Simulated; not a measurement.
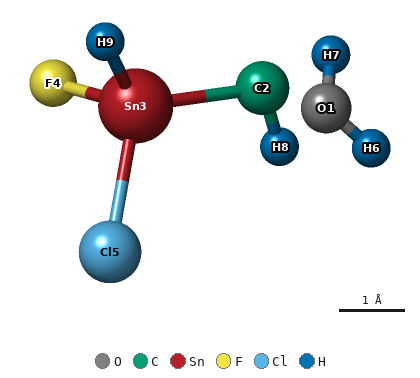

*The input geometry (ball-and-stick view, seen at a tilt; atoms are numbered from 1 in the order of the input). Sticks mark near contacts.*

**CH4ClFOSn: molecular dynamics (part 1 of 3)**

System: CH4ClFOSn.
Method: RKS B3LYP/def2-SVP.

It belongs to a series of runs on one base structure; here: dynamics from the highest image of the converged band. Figures and captions count atoms from 1; the log counts them from 0 in places.

### The input
```yaml
crystal:
  periodic: [false, false, false]
  atoms:
    - { symbol: O, position_ang: [-0.426594, 1.173139, 1.324534] }
    - { symbol: C, position_ang: [-0.492948, -0.607332, 0.77659] }
    - { symbol: Sn, position_ang: [0.833468, -0.441065, -0.915123] }
    - { symbol: F, position_ang: [1.014173, -2.234308, -1.660522] }
    - { symbol: Cl, position_ang: [-0.116903, 0.849561, -2.674574] }
    - { symbol: H, position_ang: [-1.354949, 1.424328, 1.465032] }
    - { symbol: H, position_ang: [-0.263435, 0.311486, 1.914709] }
    - { symbol: H, position_ang: [-1.533555, -0.64634, 0.403993] }
    - { symbol: H, position_ang: [2.429442, 0.124132, -0.651739] }
basis:
  gaussian: { orbitals: def2-SVP }
hamiltonian:
  xc: b3lyp
md:
  timestep: 0.5
  n_steps: 200
  ensemble: nve
  temperature: 100.0
  initial_velocities: maxwell_boltzmann
  seed: 9220
```

Machine: 2 threads of Arm Neoverse V1, 24 GiB of memory available, shared host.

Launched with:
```bash
dft run input.yaml --threads 2 --pin off --max-ram 3072MiB --backend cpu --events-out ev --progress --plain --runs-dir out
```

### What the program printed
```
Engine: dft, aarch64-unknown-linux-gnu
Functional definition: B3LYP
  parameter a0 = 0.2
  parameter ax = 0.72
  parameter ac = 0.81
  exchange = (1 - a0 - ax)*slater_x + ax*b88_x + a0*exact_x
  correlation = (1 - ac)*vwn_rpa_c + ac*lyp_c
1204 factors; integrals over basis functions are off by at most 3.6e-4 eV
mean field evaluation 1: about -24205.7303 eV, gradient 5.5e1 eV
mean field evaluation 2: about -24194.0335 eV, gradient 9.9e1 eV
mean field evaluation 4: about -24211.5220 eV, gradient 4.2e0 eV
mean field evaluation 8: about -24211.5954 eV, gradient 1.9e-1 eV
mean field evaluation 16: about -24211.5954 eV, gradient 4.4e-5 eV
mean field -24211.59544353 eV, -889.7597213411 hartree, gradient 4.4e-5 eV, S^2 0.000000; 0 other end points of the search recorded, 0 dependent functions left out
the calculation of the forces begins
reference -24211.59570340 eV, -889.7597308908 hartree; 33, 33 occupied and 73, 73 virtual orbitals, 1204 factors
md step     0: t =     0.00 fs  T =   100.0 K  F+E_penalty+E_count = -24211.59544353 eV  E_kin = 0.090482 eV  conserved = -24211.50496153 eV  (27 SCF iters)
these checks for a lower state are left out or cut short: starts, cluster_reference, orbital_swaps, neighbouring_geometries, increment
1204 factors; integrals over basis functions are off by at most 3.6e-4 eV
mean field -24211.59448051 eV, -889.7596859504 hartree, gradient 1.4e-5 eV, S^2 0.000000; 0 other end points of the search recorded, 0 dependent functions left out
the calculation of the forces begins
reference -24211.59474034 eV, -889.7596954992 hartree; 33, 33 occupied and 73, 73 virtual orbitals, 1204 factors
md step     1: t =     0.50 fs  T =    98.9 K  F+E_penalty+E_count = -24211.59448051 eV  E_kin = 0.089532 eV  conserved = -24211.50494876 eV  (27 SCF iters)
[... from here on the SCF iterations and repeated set-up lines of each step are left out, up to the last step ...]
md step     2: t =     1.00 fs  T =    96.3 K  F+E_penalty+E_count = -24211.59203010 eV  E_kin = 0.087110 eV  conserved = -24211.50492050 eV  (27 SCF iters)
md step     3: t =     1.50 fs  T =    92.4 K  F+E_penalty+E_count = -24211.58853218 eV  E_kin = 0.083649 eV  conserved = -24211.50488352 eV  (27 SCF iters)
md step     4: t =     2.00 fs  T =    88.1 K  F+E_penalty+E_count = -24211.58456851 eV  E_kin = 0.079723 eV  conserved = -24211.50484543 eV  (27 SCF iters)
md step     5: t =     2.50 fs  T =    83.9 K  F+E_penalty+E_count = -24211.58074106 eV  E_kin = 0.075928 eV  conserved = -24211.50481335 eV  (27 SCF iters)
md step     6: t =     3.00 fs  T =    80.4 K  F+E_penalty+E_count = -24211.57755688 eV  E_kin = 0.072764 eV  conserved = -24211.50479280 eV  (27 SCF iters)
md step     7: t =     3.50 fs  T =    78.0 K  F+E_penalty+E_count = -24211.57534154 eV  E_kin = 0.070555 eV  conserved = -24211.50478668 eV  (27 SCF iters)
md step     8: t =     4.00 fs  T =    76.7 K  F+E_penalty+E_count = -24211.57419353 eV  E_kin = 0.069398 eV  conserved = -24211.50479538 eV  (27 SCF iters)
md step     9: t =     4.50 fs  T =    76.4 K  F+E_penalty+E_count = -24211.57398035 eV  E_kin = 0.069163 eV  conserved = -24211.50481698 eV  (26 SCF iters)
md step    10: t =     5.00 fs  T =    76.8 K  F+E_penalty+E_count = -24211.57437318 eV  E_kin = 0.069526 eV  conserved = -24211.50484731 eV  (26 SCF iters)
md step    11: t =     5.50 fs  T =    77.4 K  F+E_penalty+E_count = -24211.57491794 eV  E_kin = 0.070038 eV  conserved = -24211.50487987 eV  (26 SCF iters)
md step    12: t =     6.00 fs  T =    77.6 K  F+E_penalty+E_count = -24211.57514319 eV  E_kin = 0.070237 eV  conserved = -24211.50490594 eV  (35 SCF iters)
md step    13: t =     6.50 fs  T =    77.1 K  F+E_penalty+E_count = -24211.57470089 eV  E_kin = 0.069786 eV  conserved = -24211.50491539 eV  (34 SCF iters)
md step    14: t =     7.00 fs  T =    75.8 K  F+E_penalty+E_count = -24211.57352023 eV  E_kin = 0.068620 eV  conserved = -24211.50489995 eV  (34 SCF iters)
md step    15: t =     7.50 fs  T =    74.1 K  F+E_penalty+E_count = -24211.57192374 eV  E_kin = 0.067065 eV  conserved = -24211.50485829 eV  (35 SCF iters)
md step    16: t =     8.00 fs  T =    72.8 K  F+E_penalty+E_count = -24211.57063060 eV  E_kin = 0.065830 eV  conserved = -24211.50480090 eV  (34 SCF iters)
md step    17: t =     8.50 fs  T =    72.8 K  F+E_penalty+E_count = -24211.57058052 eV  E_kin = 0.065831 eV  conserved = -24211.50474946 eV  (27 SCF iters)
md step    18: t =     9.00 fs  T =    75.0 K  F+E_penalty+E_count = -24211.57258902 eV  E_kin = 0.067859 eV  conserved = -24211.50473009 eV  (29 SCF iters)
md step    19: t =     9.50 fs  T =    79.8 K  F+E_penalty+E_count = -24211.57695593 eV  E_kin = 0.072197 eV  conserved = -24211.50475858 eV  (27 SCF iters)
md step    20: t =    10.00 fs  T =    86.7 K  F+E_penalty+E_count = -24211.58323714 eV  E_kin = 0.078408 eV  conserved = -24211.50482954 eV  (27 SCF iters)
md step    21: t =    10.50 fs  T =    94.4 K  F+E_penalty+E_count = -24211.59033946 eV  E_kin = 0.085423 eV  conserved = -24211.50491678 eV  (27 SCF iters)
md step    22: t =    11.00 fs  T =   101.6 K  F+E_penalty+E_count = -24211.59692822 eV  E_kin = 0.091942 eV  conserved = -24211.50498584 eV  (35 SCF iters)
md step    23: t =    11.50 fs  T =   107.1 K  F+E_penalty+E_count = -24211.60195681 eV  E_kin = 0.096946 eV  conserved = -24211.50501053 eV  (34 SCF iters)
md step    24: t =    12.00 fs  T =   110.6 K  F+E_penalty+E_count = -24211.60506978 eV  E_kin = 0.100086 eV  conserved = -24211.50498395 eV  (35 SCF iters)
md step    25: t =    12.50 fs  T =   112.5 K  F+E_penalty+E_count = -24211.60671741 eV  E_kin = 0.101800 eV  conserved = -24211.50491785 eV  (35 SCF iters)
md step    26: t =    13.00 fs  T =   114.0 K  F+E_penalty+E_count = -24211.60797464 eV  E_kin = 0.103139 eV  conserved = -24211.50483602 eV  (35 SCF iters)
md step    27: t =    13.50 fs  T =   116.5 K  F+E_penalty+E_count = -24211.61016397 eV  E_kin = 0.105398 eV  conserved = -24211.50476611 eV  (35 SCF iters)
md step    28: t =    14.00 fs  T =   121.2 K  F+E_penalty+E_count = -24211.61441837 eV  E_kin = 0.109687 eV  conserved = -24211.50473134 eV  (35 SCF iters)
md step    29: t =    14.50 fs  T =   128.8 K  F+E_penalty+E_count = -24211.62130992 eV  E_kin = 0.116565 eV  conserved = -24211.50474509 eV  (35 SCF iters)
md step    30: t =    15.00 fs  T =   139.1 K  F+E_penalty+E_count = -24211.63063709 eV  E_kin = 0.125830 eV  conserved = -24211.50480674 eV  (34 SCF iters)
md step    31: t =    15.50 fs  T =   150.9 K  F+E_penalty+E_count = -24211.64143934 eV  E_kin = 0.136540 eV  conserved = -24211.50489889 eV  (34 SCF iters)
md step    32: t =    16.00 fs  T =   162.8 K  F+E_penalty+E_count = -24211.65227802 eV  E_kin = 0.147290 eV  conserved = -24211.50498848 eV  (35 SCF iters)
md step    33: t =    16.50 fs  T =   173.2 K  F+E_penalty+E_count = -24211.66175681 eV  E_kin = 0.156722 eV  conserved = -24211.50503489 eV  (35 SCF iters)
md step    34: t =    17.00 fs  T =   181.4 K  F+E_penalty+E_count = -24211.66913915 eV  E_kin = 0.164130 eV  conserved = -24211.50500938 eV  (35 SCF iters)
md step    35: t =    17.50 fs  T =   187.7 K  F+E_penalty+E_count = -24211.67477210 eV  E_kin = 0.169855 eV  conserved = -24211.50491737 eV  (35 SCF iters)
md step    36: t =    18.00 fs  T =   193.6 K  F+E_penalty+E_count = -24211.67998737 eV  E_kin = 0.175179 eV  conserved = -24211.50480820 eV  (28 SCF iters)
md step    37: t =    18.50 fs  T =   200.7 K  F+E_penalty+E_count = -24211.68636004 eV  E_kin = 0.181607 eV  conserved = -24211.50475346 eV  (35 SCF iters)
md step    38: t =    19.00 fs  T =   209.8 K  F+E_penalty+E_count = -24211.69466246 eV  E_kin = 0.189863 eV  conserved = -24211.50479977 eV  (34 SCF iters)
md step    39: t =    19.50 fs  T =   220.2 K  F+E_penalty+E_count = -24211.70420258 eV  E_kin = 0.199271 eV  conserved = -24211.50493194 eV  (34 SCF iters)
md step    40: t =    20.00 fs  T =   229.9 K  F+E_penalty+E_count = -24211.71306575 eV  E_kin = 0.207984 eV  conserved = -24211.50508191 eV  (34 SCF iters)
md step    41: t =    20.50 fs  T =   236.5 K  F+E_penalty+E_count = -24211.71912625 eV  E_kin = 0.213951 eV  conserved = -24211.50517518 eV  (34 SCF iters)
md step    42: t =    21.00 fs  T =   238.7 K  F+E_penalty+E_count = -24211.72115232 eV  E_kin = 0.215978 eV  conserved = -24211.50517472 eV  (34 SCF iters)
md step    43: t =    21.50 fs  T =   236.8 K  F+E_penalty+E_count = -24211.71935875 eV  E_kin = 0.214267 eV  conserved = -24211.50509214 eV  (35 SCF iters)
md step    44: t =    22.00 fs  T =   232.4 K  F+E_penalty+E_count = -24211.71522242 eV  E_kin = 0.210251 eV  conserved = -24211.50497106 eV  (34 SCF iters)
md step    45: t =    22.50 fs  T =   227.6 K  F+E_penalty+E_count = -24211.71079747 eV  E_kin = 0.205935 eV  conserved = -24211.50486205 eV  (34 SCF iters)
md step    46: t =    23.00 fs  T =   224.5 K  F+E_penalty+E_count = -24211.70790668 eV  E_kin = 0.203102 eV  conserved = -24211.50480440 eV  (34 SCF iters)
md step    47: t =    23.50 fs  T =   224.0 K  F+E_penalty+E_count = -24211.70750256 eV  E_kin = 0.202685 eV  conserved = -24211.50481753 eV  (35 SCF iters)
md step    48: t =    24.00 fs  T =   226.0 K  F+E_penalty+E_count = -24211.70935580 eV  E_kin = 0.204460 eV  conserved = -24211.50489605 eV  (34 SCF iters)
md step    49: t =    24.50 fs  T =   228.9 K  F+E_penalty+E_count = -24211.71213936 eV  E_kin = 0.207128 eV  conserved = -24211.50501102 eV  (35 SCF iters)
md step    50: t =    25.00 fs  T =   230.7 K  F+E_penalty+E_count = -24211.71390019 eV  E_kin = 0.208785 eV  conserved = -24211.50511500 eV  (34 SCF iters)
md step    51: t =    25.50 fs  T =   229.5 K  F+E_penalty+E_count = -24211.71282270 eV  E_kin = 0.207666 eV  conserved = -24211.50515658 eV  (34 SCF iters)
md step    52: t =    26.00 fs  T =   224.3 K  F+E_penalty+E_count = -24211.70803896 eV  E_kin = 0.202933 eV  conserved = -24211.50510603 eV  (34 SCF iters)
md step    53: t =    26.50 fs  T =   215.6 K  F+E_penalty+E_count = -24211.70009395 eV  E_kin = 0.195114 eV  conserved = -24211.50497987 eV  (27 SCF iters)
md step    54: t =    27.00 fs  T =   205.4 K  F+E_penalty+E_count = -24211.69070546 eV  E_kin = 0.185862 eV  conserved = -24211.50484297 eV  (34 SCF iters)
md step    55: t =    27.50 fs  T =   195.7 K  F+E_penalty+E_count = -24211.68180807 eV  E_kin = 0.177035 eV  conserved = -24211.50477295 eV  (34 SCF iters)
md step    56: t =    28.00 fs  T =   187.4 K  F+E_penalty+E_count = -24211.67441320 eV  E_kin = 0.169607 eV  conserved = -24211.50480632 eV  (34 SCF iters)
md step    57: t =    28.50 fs  T =   180.3 K  F+E_penalty+E_count = -24211.66806748 eV  E_kin = 0.163156 eV  conserved = -24211.50491142 eV  (34 SCF iters)
md step    58: t =    29.00 fs  T =   172.7 K  F+E_penalty+E_count = -24211.66129610 eV  E_kin = 0.156280 eV  conserved = -24211.50501561 eV  (35 SCF iters)
md step    59: t =    29.50 fs  T =   163.1 K  F+E_penalty+E_count = -24211.65266181 eV  E_kin = 0.147606 eV  conserved = -24211.50505592 eV  (34 SCF iters)
md step    60: t =    30.00 fs  T =   151.1 K  F+E_penalty+E_count = -24211.64168935 eV  E_kin = 0.136675 eV  conserved = -24211.50501479 eV  (35 SCF iters)
md step    61: t =    30.50 fs  T =   137.3 K  F+E_penalty+E_count = -24211.62913475 eV  E_kin = 0.124217 eV  conserved = -24211.50491762 eV  (34 SCF iters)
md step    62: t =    31.00 fs  T =   123.6 K  F+E_penalty+E_count = -24211.61660248 eV  E_kin = 0.111792 eV  conserved = -24211.50481033 eV  (35 SCF iters)
md step    63: t =    31.50 fs  T =   111.7 K  F+E_penalty+E_count = -24211.60583421 eV  E_kin = 0.101098 eV  conserved = -24211.50473637 eV  (36 SCF iters)
md step    64: t =    32.00 fs  T =   103.1 K  F+E_penalty+E_count = -24211.59802090 eV  E_kin = 0.093297 eV  conserved = -24211.50472349 eV  (27 SCF iters)
md step    65: t =    32.50 fs  T =    97.9 K  F+E_penalty+E_count = -24211.59336323 eV  E_kin = 0.088586 eV  conserved = -24211.50477753 eV  (27 SCF iters)
md step    66: t =    33.00 fs  T =    95.2 K  F+E_penalty+E_count = -24211.59098742 eV  E_kin = 0.086107 eV  conserved = -24211.50488073 eV  (27 SCF iters)
md step    67: t =    33.50 fs  T =    93.1 K  F+E_penalty+E_count = -24211.58924619 eV  E_kin = 0.084253 eV  conserved = -24211.50499330 eV  (27 SCF iters)
md step    68: t =    34.00 fs  T =    89.9 K  F+E_penalty+E_count = -24211.58636380 eV  E_kin = 0.081301 eV  conserved = -24211.50506318 eV  (35 SCF iters)
md step    69: t =    34.50 fs  T =    84.2 K  F+E_penalty+E_count = -24211.58125605 eV  E_kin = 0.076209 eV  conserved = -24211.50504746 eV  (35 SCF iters)
md step    70: t =    35.00 fs  T =    76.5 K  F+E_penalty+E_count = -24211.57418203 eV  E_kin = 0.069241 eV  conserved = -24211.50494080 eV  (29 SCF iters)
md step    71: t =    35.50 fs  T =    68.5 K  F+E_penalty+E_count = -24211.56679449 eV  E_kin = 0.062002 eV  conserved = -24211.50479293 eV  (27 SCF iters)
md step    72: t =    36.00 fs  T =    62.6 K  F+E_penalty+E_count = -24211.56135578 eV  E_kin = 0.056666 eV  conserved = -24211.50468960 eV  (27 SCF iters)
md step    73: t =    36.50 fs  T =    60.5 K  F+E_penalty+E_count = -24211.55943400 eV  E_kin = 0.054737 eV  conserved = -24211.50469716 eV  (26 SCF iters)
md step    74: t =    37.00 fs  T =    62.0 K  F+E_penalty+E_count = -24211.56090779 eV  E_kin = 0.056095 eV  conserved = -24211.50481233 eV  (26 SCF iters)
md step    75: t =    37.50 fs  T =    65.3 K  F+E_penalty+E_count = -24211.56401169 eV  E_kin = 0.059047 eV  conserved = -24211.50496455 eV  (26 SCF iters)
md step    76: t =    38.00 fs  T =    67.8 K  F+E_penalty+E_count = -24211.56638914 eV  E_kin = 0.061320 eV  conserved = -24211.50506899 eV  (26 SCF iters)
md step    77: t =    38.50 fs  T =    67.8 K  F+E_penalty+E_count = -24211.56638620 eV  E_kin = 0.061307 eV  conserved = -24211.50507933 eV  (26 SCF iters)
md step    78: t =    39.00 fs  T =    65.0 K  F+E_penalty+E_count = -24211.56378621 eV  E_kin = 0.058782 eV  conserved = -24211.50500384 eV  (26 SCF iters)
md step    79: t =    39.50 fs  T =    60.6 K  F+E_penalty+E_count = -24211.55971630 eV  E_kin = 0.054829 eV  conserved = -24211.50488687 eV  (25 SCF iters)
md step    80: t =    40.00 fs  T =    56.6 K  F+E_penalty+E_count = -24211.55597871 eV  E_kin = 0.051198 eV  conserved = -24211.50478067 eV  (26 SCF iters)
md step    81: t =    40.50 fs  T =    54.7 K  F+E_penalty+E_count = -24211.55423063 eV  E_kin = 0.049505 eV  conserved = -24211.50472554 eV  (26 SCF iters)
md step    82: t =    41.00 fs  T =    55.9 K  F+E_penalty+E_count = -24211.55533790 eV  E_kin = 0.050598 eV  conserved = -24211.50474005 eV  (26 SCF iters)
md step    83: t =    41.50 fs  T =    60.0 K  F+E_penalty+E_count = -24211.55907413 eV  E_kin = 0.054257 eV  conserved = -24211.50481761 eV  (26 SCF iters)
md step    84: t =    42.00 fs  T =    65.5 K  F+E_penalty+E_count = -24211.56422968 eV  E_kin = 0.059303 eV  conserved = -24211.50492657 eV  (27 SCF iters)
md step    85: t =    42.50 fs  T =    70.8 K  F+E_penalty+E_count = -24211.56911979 eV  E_kin = 0.064103 eV  conserved = -24211.50501719 eV  (27 SCF iters)
md step    86: t =    43.00 fs  T =    74.4 K  F+E_penalty+E_count = -24211.57236766 eV  E_kin = 0.067328 eV  conserved = -24211.50503932 eV  (27 SCF iters)
md step    87: t =    43.50 fs  T =    75.9 K  F+E_penalty+E_count = -24211.57366963 eV  E_kin = 0.068699 eV  conserved = -24211.50497054 eV  (27 SCF iters)
md step    88: t =    44.00 fs  T =    76.6 K  F+E_penalty+E_count = -24211.57411131 eV  E_kin = 0.069272 eV  conserved = -24211.50483973 eV  (27 SCF iters)
md step    89: t =    44.50 fs  T =    78.4 K  F+E_penalty+E_count = -24211.57570242 eV  E_kin = 0.070982 eV  conserved = -24211.50472078 eV  (27 SCF iters)
md step    90: t =    45.00 fs  T =    83.5 K  F+E_penalty+E_count = -24211.58025358 eV  E_kin = 0.075566 eV  conserved = -24211.50468715 eV  (26 SCF iters)
md step    91: t =    45.50 fs  T =    92.3 K  F+E_penalty+E_count = -24211.58827862 eV  E_kin = 0.083520 eV  conserved = -24211.50475850 eV  (26 SCF iters)
md step    92: t =    46.00 fs  T =   103.7 K  F+E_penalty+E_count = -24211.59870428 eV  E_kin = 0.093817 eV  conserved = -24211.50488740 eV  (26 SCF iters)
md step    93: t =    46.50 fs  T =   115.6 K  F+E_penalty+E_count = -24211.60957577 eV  E_kin = 0.104577 eV  conserved = -24211.50499890 eV  (28 SCF iters)
md step    94: t =    47.00 fs  T =   126.2 K  F+E_penalty+E_count = -24211.61918846 eV  E_kin = 0.114146 eV  conserved = -24211.50504217 eV  (35 SCF iters)
md step    95: t =    47.50 fs  T =   134.7 K  F+E_penalty+E_count = -24211.62687978 eV  E_kin = 0.121867 eV  conserved = -24211.50501248 eV  (35 SCF iters)
md step    96: t =    48.00 fs  T =   141.7 K  F+E_penalty+E_count = -24211.63313056 eV  E_kin = 0.128192 eV  conserved = -24211.50493875 eV  (35 SCF iters)
md step    97: t =    48.50 fs  T =   148.4 K  F+E_penalty+E_count = -24211.63912943 eV  E_kin = 0.134268 eV  conserved = -24211.50486094 eV  (34 SCF iters)
md step    98: t =    49.00 fs  T =   156.2 K  F+E_penalty+E_count = -24211.64614530 eV  E_kin = 0.141333 eV  conserved = -24211.50481234 eV  (34 SCF iters)
md step    99: t =    49.50 fs  T =   166.0 K  F+E_penalty+E_count = -24211.65498442 eV  E_kin = 0.150172 eV  conserved = -24211.50481233 eV  (34 SCF iters)
md step   100: t =    50.00 fs  T =   177.7 K  F+E_penalty+E_count = -24211.66566886 eV  E_kin = 0.160806 eV  conserved = -24211.50486285 eV  (35 SCF iters)
md step   101: t =    50.50 fs  T =   190.6 K  F+E_penalty+E_count = -24211.67739827 eV  E_kin = 0.172451 eV  conserved = -24211.50494774 eV  (34 SCF iters)
md step   102: t =    51.00 fs  T =   203.1 K  F+E_penalty+E_count = -24211.68881294 eV  E_kin = 0.183779 eV  conserved = -24211.50503405 eV  (35 SCF iters)
md step   103: t =    51.50 fs  T =   213.8 K  F+E_penalty+E_count = -24211.69851679 eV  E_kin = 0.193435 eV  conserved = -24211.50508209 eV  (34 SCF iters)
md step   104: t =    52.00 fs  T =   221.7 K  F+E_penalty+E_count = -24211.70569423 eV  E_kin = 0.200630 eV  conserved = -24211.50506464 eV  (34 SCF iters)
md step   105: t =    52.50 fs  T =   227.2 K  F+E_penalty+E_count = -24211.71052376 eV  E_kin = 0.205536 eV  conserved = -24211.50498778 eV  (35 SCF iters)
```

Run time: the B3LYP/def2-SVP dynamics run behind this (9 atoms in its input) took 11 min of wall time on 2 threads of Arm Neoverse V1. The machine was shared, so the time is rough. The program was a development build.
